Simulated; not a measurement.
Molecular dynamics of SiH4OF (charge −1) (part 1 of 5)

- system: SiH4OF, charge −1
- method: RKS PBE-D4/def2-mTZVP

It belongs to a series of runs on one base structure; here: dynamics from the last frame of an earlier run. Figures and captions count atoms from 1; the log counts them from 0 in places.

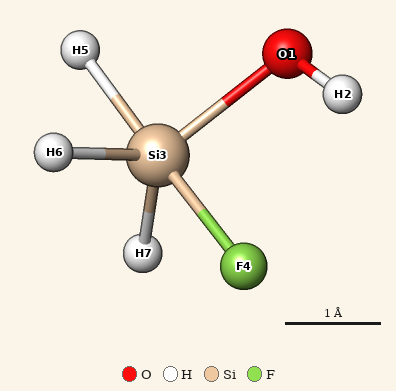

*The structure as given in the input (ball-and-stick view, seen at an oblique angle; atoms are numbered from 1 in the order of the input).*

Bond lengths as drawn: F–Si 1.80 Å, H–O 0.96 Å, H–Si 1.48 to 1.59 Å and O–Si 1.74 Å.

## The input
```yaml
crystal:
  periodic: [false, false, false]
  atoms:
    - { symbol: O, position_ang: [-0.148586, 0.096707, -1.434396] }
    - { symbol: H, position_ang: [0.605067, 0.6663, -1.590703] }
    - { symbol: Si, position_ang: [-0.158351, -0.145252, 0.287869] }
    - { symbol: F, position_ang: [1.415087, 0.735707, 0.351055] }
    - { symbol: H, position_ang: [-1.600214, -0.713663, 0.210237] }
    - { symbol: H, position_ang: [-0.740066, 1.016034, 1.209513] }
    - { symbol: H, position_ang: [0.446499, -1.30946, 0.972816] }
total_charge: -1
basis:
  gaussian: { orbitals: def2-mTZVP }
hamiltonian:
  xc: pbe
  dispersion: d4
md:
  timestep: 1.0
  n_steps: 150
  ensemble: nvt_nose_hoover
  temperature: 300.0
  initial_velocities: maxwell_boltzmann
  seed: 493202
```

Run on 1 thread of Arm Neoverse V2, 24 GiB of memory available, shared host.

Run as:
```bash
dft run input.yaml --threads 1 --pin off --max-ram 2048MiB --backend cpu --events-out ev --progress --plain --runs-dir out
```

## Log
```
Engine: dft, aarch64-unknown-linux-gnu
Functional definition: PBE
  parameter kappa = 0.804
  parameter beta = 0.06672455060314922
  exchange = pbe_x(kappa = kappa, mu = beta*pi^2/3)
  correlation = pbe_c(beta = beta)
685 factors; their error is unknown
mean field evaluation 1: about -12699.8637 eV, gradient 3.5e1 eV
mean field evaluation 2: about -12693.5985 eV, gradient 7.3e1 eV
mean field evaluation 4: about -12702.2819 eV, gradient 4.4e0 eV
mean field evaluation 8: about -12702.3118 eV, gradient 3.7e-2 eV
mean field evaluation 16: about -12702.3020 eV, gradient 2.4e-5 eV
mean field -12702.30201179 eV, -466.8009890039 hartree, gradient 2.4e-5 eV, S^2 0.000000; 0 other end points of the search recorded, 0 dependent functions left out
the calculation of the forces begins
reference -12702.30204646 eV, -466.8009902778 hartree; 18, 18 occupied and 59, 59 virtual orbitals, 685 factors
md step     0: t =     0.00 fs  T =   300.0 K  F+E_penalty+E_count = -12702.41908371 eV  E_kin = 0.193890 eV  conserved = -12702.22519371 eV  (25 SCF iters)
these checks for a lower state are left out or cut short: starts, cluster_reference, orbital_swaps, neighbouring_geometries, increment
685 factors; their error is unknown
mean field -12702.31637935 eV, -466.8015170017 hartree, gradient 1.9e-5 eV, S^2 0.000000; 0 other end points of the search recorded, 0 dependent functions left out
the calculation of the forces begins
reference -12702.31641409 eV, -466.8015182787 hartree; 18, 18 occupied and 59, 59 virtual orbitals, 685 factors
md step     1: t =     1.00 fs  T =   320.7 K  F+E_penalty+E_count = -12702.43355178 eV  E_kin = 0.207295 eV  conserved = -12702.22625688 eV  (28 SCF iters, 3 dispersion substeps)
[... from here on the SCF iterations and repeated set-up lines of each step are left out, up to the last step ...]
md step     2: t =     2.00 fs  T =   304.3 K  F+E_penalty+E_count = -12702.42132609 eV  E_kin = 0.196655 eV  conserved = -12702.22466825 eV  (28 SCF iters, 3 dispersion substeps)
md step     3: t =     3.00 fs  T =   280.6 K  F+E_penalty+E_count = -12702.40447739 eV  E_kin = 0.181324 eV  conserved = -12702.22314822 eV  (28 SCF iters, 3 dispersion substeps)
md step     4: t =     4.00 fs  T =   281.9 K  F+E_penalty+E_count = -12702.40565602 eV  E_kin = 0.182165 eV  conserved = -12702.22348487 eV  (27 SCF iters, 3 dispersion substeps)
md step     5: t =     5.00 fs  T =   301.1 K  F+E_penalty+E_count = -12702.41983236 eV  E_kin = 0.194608 eV  conserved = -12702.22521940 eV  (28 SCF iters, 3 dispersion substeps)
md step     6: t =     6.00 fs  T =   303.7 K  F+E_penalty+E_count = -12702.42205252 eV  E_kin = 0.196265 eV  conserved = -12702.22578343 eV  (28 SCF iters, 3 dispersion substeps)
md step     7: t =     7.00 fs  T =   281.6 K  F+E_penalty+E_count = -12702.40573587 eV  E_kin = 0.182015 eV  conserved = -12702.22371897 eV  (28 SCF iters, 3 dispersion substeps)
md step     8: t =     8.00 fs  T =   272.1 K  F+E_penalty+E_count = -12702.39888600 eV  E_kin = 0.175848 eV  conserved = -12702.22303934 eV  (28 SCF iters, 3 dispersion substeps)
md step     9: t =     9.00 fs  T =   285.4 K  F+E_penalty+E_count = -12702.40979160 eV  E_kin = 0.184476 eV  conserved = -12702.22532267 eV  (28 SCF iters, 3 dispersion substeps)
md step    10: t =    10.00 fs  T =   280.8 K  F+E_penalty+E_count = -12702.40744181 eV  E_kin = 0.181482 eV  conserved = -12702.22597596 eV  (27 SCF iters, 3 dispersion substeps)
md step    11: t =    11.00 fs  T =   242.0 K  F+E_penalty+E_count = -12702.38080413 eV  E_kin = 0.156383 eV  conserved = -12702.22444694 eV  (28 SCF iters, 3 dispersion substeps)
md step    12: t =    12.00 fs  T =   197.7 K  F+E_penalty+E_count = -12702.35100694 eV  E_kin = 0.127744 eV  conserved = -12702.22330358 eV  (28 SCF iters, 3 dispersion substeps)
md step    13: t =    13.00 fs  T =   172.8 K  F+E_penalty+E_count = -12702.33535586 eV  E_kin = 0.111649 eV  conserved = -12702.22376728 eV  (27 SCF iters, 3 dispersion substeps)
md step    14: t =    14.00 fs  T =   158.5 K  F+E_penalty+E_count = -12702.32736933 eV  E_kin = 0.102408 eV  conserved = -12702.22504877 eV  (29 SCF iters, 3 dispersion substeps)
md step    15: t =    15.00 fs  T =   131.5 K  F+E_penalty+E_count = -12702.30962058 eV  E_kin = 0.084988 eV  conserved = -12702.22475196 eV  (29 SCF iters, 3 dispersion substeps)
md step    16: t =    16.00 fs  T =   103.6 K  F+E_penalty+E_count = -12702.28901405 eV  E_kin = 0.066929 eV  conserved = -12702.22223944 eV  (28 SCF iters, 3 dispersion substeps)
md step    17: t =    17.00 fs  T =   121.7 K  F+E_penalty+E_count = -12702.30062372 eV  E_kin = 0.078668 eV  conserved = -12702.22215307 eV  (25 SCF iters, 3 dispersion substeps)
md step    18: t =    18.00 fs  T =   185.4 K  F+E_penalty+E_count = -12702.34490043 eV  E_kin = 0.119838 eV  conserved = -12702.22532981 eV  (27 SCF iters, 3 dispersion substeps)
md step    19: t =    19.00 fs  T =   234.1 K  F+E_penalty+E_count = -12702.37750769 eV  E_kin = 0.151296 eV  conserved = -12702.22658595 eV  (27 SCF iters, 3 dispersion substeps)
md step    20: t =    20.00 fs  T =   237.1 K  F+E_penalty+E_count = -12702.37798623 eV  E_kin = 0.153214 eV  conserved = -12702.22527387 eV  (27 SCF iters, 3 dispersion substeps)
md step    21: t =    21.00 fs  T =   218.3 K  F+E_penalty+E_count = -12702.36426973 eV  E_kin = 0.141058 eV  conserved = -12702.22384268 eV  (27 SCF iters, 3 dispersion substeps)
md step    22: t =    22.00 fs  T =   208.7 K  F+E_penalty+E_count = -12702.35787447 eV  E_kin = 0.134893 eV  conserved = -12702.22374106 eV  (28 SCF iters, 3 dispersion substeps)
md step    23: t =    23.00 fs  T =   211.5 K  F+E_penalty+E_count = -12702.36048369 eV  E_kin = 0.136714 eV  conserved = -12702.22466487 eV  (27 SCF iters, 3 dispersion substeps)
md step    24: t =    24.00 fs  T =   211.3 K  F+E_penalty+E_count = -12702.35997710 eV  E_kin = 0.136533 eV  conserved = -12702.22448338 eV  (28 SCF iters, 3 dispersion substeps)
md step    25: t =    25.00 fs  T =   216.5 K  F+E_penalty+E_count = -12702.36137856 eV  E_kin = 0.139920 eV  conserved = -12702.22265288 eV  (28 SCF iters, 3 dispersion substeps)
md step    26: t =    26.00 fs  T =   258.9 K  F+E_penalty+E_count = -12702.38925978 eV  E_kin = 0.167303 eV  conserved = -12702.22333151 eV  (28 SCF iters, 3 dispersion substeps)
md step    27: t =    27.00 fs  T =   322.5 K  F+E_penalty+E_count = -12702.43297650 eV  E_kin = 0.208410 eV  conserved = -12702.22616770 eV  (28 SCF iters, 3 dispersion substeps)
md step    28: t =    28.00 fs  T =   352.0 K  F+E_penalty+E_count = -12702.45209284 eV  E_kin = 0.227475 eV  conserved = -12702.22647904 eV  (28 SCF iters, 3 dispersion substeps)
md step    29: t =    29.00 fs  T =   334.8 K  F+E_penalty+E_count = -12702.43909529 eV  E_kin = 0.216384 eV  conserved = -12702.22483148 eV  (27 SCF iters, 3 dispersion substeps)
md step    30: t =    30.00 fs  T =   302.3 K  F+E_penalty+E_count = -12702.41686666 eV  E_kin = 0.195353 eV  conserved = -12702.22387091 eV  (28 SCF iters, 3 dispersion substeps)
md step    31: t =    31.00 fs  T =   276.0 K  F+E_penalty+E_count = -12702.40026120 eV  E_kin = 0.178405 eV  conserved = -12702.22442821 eV  (28 SCF iters, 3 dispersion substeps)
md step    32: t =    32.00 fs  T =   246.4 K  F+E_penalty+E_count = -12702.38178944 eV  E_kin = 0.159218 eV  conserved = -12702.22534128 eV  (28 SCF iters, 3 dispersion substeps)
md step    33: t =    33.00 fs  T =   199.0 K  F+E_penalty+E_count = -12702.34991670 eV  E_kin = 0.128585 eV  conserved = -12702.22427503 eV  (27 SCF iters, 3 dispersion substeps)
md step    34: t =    34.00 fs  T =   160.4 K  F+E_penalty+E_count = -12702.32220148 eV  E_kin = 0.103637 eV  conserved = -12702.22165680 eV  (29 SCF iters, 3 dispersion substeps)
md step    35: t =    35.00 fs  T =   178.2 K  F+E_penalty+E_count = -12702.33434957 eV  E_kin = 0.115176 eV  conserved = -12702.22241685 eV  (27 SCF iters, 3 dispersion substeps)
md step    36: t =    36.00 fs  T =   236.7 K  F+E_penalty+E_count = -12702.37528696 eV  E_kin = 0.152949 eV  conserved = -12702.22577616 eV  (26 SCF iters, 3 dispersion substeps)
md step    37: t =    37.00 fs  T =   270.2 K  F+E_penalty+E_count = -12702.39756679 eV  E_kin = 0.174652 eV  conserved = -12702.22660011 eV  (27 SCF iters, 3 dispersion substeps)
md step    38: t =    38.00 fs  T =   256.0 K  F+E_penalty+E_count = -12702.38665453 eV  E_kin = 0.165478 eV  conserved = -12702.22512398 eV  (28 SCF iters, 3 dispersion substeps)
md step    39: t =    39.00 fs  T =   221.9 K  F+E_penalty+E_count = -12702.36309361 eV  E_kin = 0.143399 eV  conserved = -12702.22388430 eV  (28 SCF iters, 3 dispersion substeps)
md step    40: t =    40.00 fs  T =   195.0 K  F+E_penalty+E_count = -12702.34562452 eV  E_kin = 0.126019 eV  conserved = -12702.22401511 eV  (28 SCF iters, 3 dispersion substeps)
md step    41: t =    41.00 fs  T =   174.1 K  F+E_penalty+E_count = -12702.33268725 eV  E_kin = 0.112528 eV  conserved = -12702.22477300 eV  (28 SCF iters, 3 dispersion substeps)
md step    42: t =    42.00 fs  T =   148.0 K  F+E_penalty+E_count = -12702.31481864 eV  E_kin = 0.095676 eV  conserved = -12702.22394339 eV  (28 SCF iters, 3 dispersion substeps)
md step    43: t =    43.00 fs  T =   138.0 K  F+E_penalty+E_count = -12702.30596872 eV  E_kin = 0.089180 eV  conserved = -12702.22176563 eV  (27 SCF iters, 3 dispersion substeps)
md step    44: t =    44.00 fs  T =   182.1 K  F+E_penalty+E_count = -12702.33526885 eV  E_kin = 0.117668 eV  conserved = -12702.22278759 eV  (29 SCF iters, 3 dispersion substeps)
md step    45: t =    45.00 fs  T =   259.1 K  F+E_penalty+E_count = -12702.38780677 eV  E_kin = 0.167430 eV  conserved = -12702.22586372 eV  (29 SCF iters, 3 dispersion substeps)
md step    46: t =    46.00 fs  T =   308.3 K  F+E_penalty+E_count = -12702.41961425 eV  E_kin = 0.199225 eV  conserved = -12702.22626892 eV  (27 SCF iters, 3 dispersion substeps)
md step    47: t =    47.00 fs  T =   314.5 K  F+E_penalty+E_count = -12702.42169243 eV  E_kin = 0.203235 eV  conserved = -12702.22477114 eV  (28 SCF iters, 3 dispersion substeps)
md step    48: t =    48.00 fs  T =   305.7 K  F+E_penalty+E_count = -12702.41472692 eV  E_kin = 0.197582 eV  conserved = -12702.22388964 eV  (28 SCF iters, 3 dispersion substeps)
md step    49: t =    49.00 fs  T =   301.5 K  F+E_penalty+E_count = -12702.41209683 eV  E_kin = 0.194846 eV  conserved = -12702.22442007 eV  (27 SCF iters, 3 dispersion substeps)
md step    50: t =    50.00 fs  T =   291.9 K  F+E_penalty+E_count = -12702.40637674 eV  E_kin = 0.188679 eV  conserved = -12702.22528305 eV  (28 SCF iters, 3 dispersion substeps)
md step    51: t =    51.00 fs  T =   263.9 K  F+E_penalty+E_count = -12702.38682413 eV  E_kin = 0.170572 eV  conserved = -12702.22423154 eV  (28 SCF iters, 3 dispersion substeps)
md step    52: t =    52.00 fs  T =   243.2 K  F+E_penalty+E_count = -12702.37084215 eV  E_kin = 0.157200 eV  conserved = -12702.22198561 eV  (29 SCF iters, 3 dispersion substeps)
md step    53: t =    53.00 fs  T =   269.7 K  F+E_penalty+E_count = -12702.38885864 eV  E_kin = 0.174339 eV  conserved = -12702.22323956 eV  (27 SCF iters, 3 dispersion substeps)
md step    54: t =    54.00 fs  T =   319.2 K  F+E_penalty+E_count = -12702.42329060 eV  E_kin = 0.206273 eV  conserved = -12702.22617604 eV  (28 SCF iters, 3 dispersion substeps)
md step    55: t =    55.00 fs  T =   333.7 K  F+E_penalty+E_count = -12702.43210689 eV  E_kin = 0.215667 eV  conserved = -12702.22608433 eV  (24 SCF iters, 3 dispersion substeps)
md step    56: t =    56.00 fs  T =   308.5 K  F+E_penalty+E_count = -12702.41346372 eV  E_kin = 0.199376 eV  conserved = -12702.22420875 eV  (27 SCF iters, 3 dispersion substeps)
md step    57: t =    57.00 fs  T =   279.8 K  F+E_penalty+E_count = -12702.39362540 eV  E_kin = 0.180819 eV  conserved = -12702.22336542 eV  (28 SCF iters, 3 dispersion substeps)
md step    58: t =    58.00 fs  T =   265.8 K  F+E_penalty+E_count = -12702.38521181 eV  E_kin = 0.171787 eV  conserved = -12702.22439574 eV  (28 SCF iters, 3 dispersion substeps)
md step    59: t =    59.00 fs  T =   245.9 K  F+E_penalty+E_count = -12702.37338261 eV  E_kin = 0.158935 eV  conserved = -12702.22580968 eV  (27 SCF iters, 3 dispersion substeps)
md step    60: t =    60.00 fs  T =   195.9 K  F+E_penalty+E_count = -12702.33962177 eV  E_kin = 0.126601 eV  conserved = -12702.22472891 eV  (27 SCF iters, 3 dispersion substeps)
md step    61: t =    61.00 fs  T =   141.9 K  F+E_penalty+E_count = -12702.30166419 eV  E_kin = 0.091705 eV  conserved = -12702.22194022 eV  (27 SCF iters, 3 dispersion substeps)
md step    62: t =    62.00 fs  T =   135.0 K  F+E_penalty+E_count = -12702.29759703 eV  E_kin = 0.087229 eV  conserved = -12702.22258427 eV  (27 SCF iters, 3 dispersion substeps)
md step    63: t =    63.00 fs  T =   165.2 K  F+E_penalty+E_count = -12702.31927649 eV  E_kin = 0.106748 eV  conserved = -12702.22501090 eV  (28 SCF iters, 3 dispersion substeps)
md step    64: t =    64.00 fs  T =   186.1 K  F+E_penalty+E_count = -12702.33248687 eV  E_kin = 0.120285 eV  conserved = -12702.22500949 eV  (28 SCF iters, 3 dispersion substeps)
md step    65: t =    65.00 fs  T =   192.2 K  F+E_penalty+E_count = -12702.33477296 eV  E_kin = 0.124198 eV  conserved = -12702.22374350 eV  (28 SCF iters, 3 dispersion substeps)
md step    66: t =    66.00 fs  T =   207.5 K  F+E_penalty+E_count = -12702.34391669 eV  E_kin = 0.134089 eV  conserved = -12702.22338980 eV  (28 SCF iters, 3 dispersion substeps)
md step    67: t =    67.00 fs  T =   239.1 K  F+E_penalty+E_count = -12702.36493630 eV  E_kin = 0.154505 eV  conserved = -12702.22444478 eV  (28 SCF iters, 3 dispersion substeps)
md step    68: t =    68.00 fs  T =   264.0 K  F+E_penalty+E_count = -12702.38167462 eV  E_kin = 0.170610 eV  conserved = -12702.22559726 eV  (28 SCF iters, 3 dispersion substeps)
md step    69: t =    69.00 fs  T =   261.3 K  F+E_penalty+E_count = -12702.37832809 eV  E_kin = 0.168902 eV  conserved = -12702.22450836 eV  (28 SCF iters, 3 dispersion substeps)
md step    70: t =    70.00 fs  T =   254.8 K  F+E_penalty+E_count = -12702.37151273 eV  E_kin = 0.164679 eV  conserved = -12702.22246432 eV  (27 SCF iters, 3 dispersion substeps)
md step    71: t =    71.00 fs  T =   279.2 K  F+E_penalty+E_count = -12702.38818828 eV  E_kin = 0.180478 eV  conserved = -12702.22391714 eV  (28 SCF iters, 3 dispersion substeps)
md step    72: t =    72.00 fs  T =   309.2 K  F+E_penalty+E_count = -12702.40902454 eV  E_kin = 0.199818 eV  conserved = -12702.22605645 eV  (27 SCF iters, 3 dispersion substeps)
md step    73: t =    73.00 fs  T =   303.8 K  F+E_penalty+E_count = -12702.40383661 eV  E_kin = 0.196343 eV  conserved = -12702.22501663 eV  (25 SCF iters, 3 dispersion substeps)
md step    74: t =    74.00 fs  T =   279.6 K  F+E_penalty+E_count = -12702.38540822 eV  E_kin = 0.180679 eV  conserved = -12702.22289793 eV  (27 SCF iters, 3 dispersion substeps)
md step    75: t =    75.00 fs  T =   279.5 K  F+E_penalty+E_count = -12702.38429801 eV  E_kin = 0.180610 eV  conserved = -12702.22248249 eV  (28 SCF iters, 3 dispersion substeps)
md step    76: t =    76.00 fs  T =   312.4 K  F+E_penalty+E_count = -12702.40669857 eV  E_kin = 0.201909 eV  conserved = -12702.22425361 eV  (28 SCF iters, 3 dispersion substeps)
md step    77: t =    77.00 fs  T =   340.8 K  F+E_penalty+E_count = -12702.42634346 eV  E_kin = 0.220281 eV  conserved = -12702.22626931 eV  (27 SCF iters, 3 dispersion substeps)
md step    78: t =    78.00 fs  T =   326.2 K  F+E_penalty+E_count = -12702.41532708 eV  E_kin = 0.210791 eV  conserved = -12702.22550319 eV  (28 SCF iters, 3 dispersion substeps)
md step    79: t =    79.00 fs  T =   285.1 K  F+E_penalty+E_count = -12702.38584111 eV  E_kin = 0.184287 eV  conserved = -12702.22322026 eV  (27 SCF iters, 3 dispersion substeps)
md step    80: t =    80.00 fs  T =   258.1 K  F+E_penalty+E_count = -12702.36861770 eV  E_kin = 0.166813 eV  conserved = -12702.22409795 eV  (27 SCF iters, 3 dispersion substeps)
md step    81: t =    81.00 fs  T =   232.9 K  F+E_penalty+E_count = -12702.35314567 eV  E_kin = 0.150541 eV  conserved = -12702.22547503 eV  (28 SCF iters, 3 dispersion substeps)
md step    82: t =    82.00 fs  T =   185.0 K  F+E_penalty+E_count = -12702.32027926 eV  E_kin = 0.119568 eV  conserved = -12702.22408193 eV  (27 SCF iters, 3 dispersion substeps)
md step    83: t =    83.00 fs  T =   139.0 K  F+E_penalty+E_count = -12702.28825436 eV  E_kin = 0.089811 eV  conserved = -12702.22221405 eV  (27 SCF iters, 3 dispersion substeps)
md step    84: t =    84.00 fs  T =   133.8 K  F+E_penalty+E_count = -12702.28455817 eV  E_kin = 0.086494 eV  conserved = -12702.22218281 eV  (27 SCF iters, 3 dispersion substeps)
md step    85: t =    85.00 fs  T =   171.0 K  F+E_penalty+E_count = -12702.31003311 eV  E_kin = 0.110549 eV  conserved = -12702.22400737 eV  (27 SCF iters, 3 dispersion substeps)
md step    86: t =    86.00 fs  T =   211.5 K  F+E_penalty+E_count = -12702.33737266 eV  E_kin = 0.136672 eV  conserved = -12702.22574596 eV  (27 SCF iters, 3 dispersion substeps)
md step    87: t =    87.00 fs  T =   221.2 K  F+E_penalty+E_count = -12702.34205113 eV  E_kin = 0.142939 eV  conserved = -12702.22476157 eV  (27 SCF iters, 3 dispersion substeps)
md step    88: t =    88.00 fs  T =   219.5 K  F+E_penalty+E_count = -12702.33833441 eV  E_kin = 0.141842 eV  conserved = -12702.22276967 eV  (27 SCF iters, 3 dispersion substeps)
md step    89: t =    89.00 fs  T =   239.3 K  F+E_penalty+E_count = -12702.35190758 eV  E_kin = 0.154650 eV  conserved = -12702.22420320 eV  (27 SCF iters, 3 dispersion substeps)
md step    90: t =    90.00 fs  T =   256.6 K  F+E_penalty+E_count = -12702.36396343 eV  E_kin = 0.165869 eV  conserved = -12702.22577506 eV  (27 SCF iters, 3 dispersion substeps)
md step    91: t =    91.00 fs  T =   241.8 K  F+E_penalty+E_count = -12702.35213122 eV  E_kin = 0.156293 eV  conserved = -12702.22426874 eV  (28 SCF iters, 3 dispersion substeps)
md step    92: t =    92.00 fs  T =   221.4 K  F+E_penalty+E_count = -12702.33617843 eV  E_kin = 0.143108 eV  conserved = -12702.22221116 eV  (26 SCF iters, 3 dispersion substeps)
md step    93: t =    93.00 fs  T =   238.3 K  F+E_penalty+E_count = -12702.34623711 eV  E_kin = 0.154007 eV  conserved = -12702.22208996 eV  (29 SCF iters, 3 dispersion substeps)
md step    94: t =    94.00 fs  T =   295.4 K  F+E_penalty+E_count = -12702.38419849 eV  E_kin = 0.190892 eV  conserved = -12702.22401504 eV  (28 SCF iters, 3 dispersion substeps)
```

Cost: the PBE-D4/def2-mTZVP dynamics run behind this (7 atoms in its input) took 3.6 min on one thread of Arm Neoverse V2. The machine was shared with other jobs. The program was a development build.
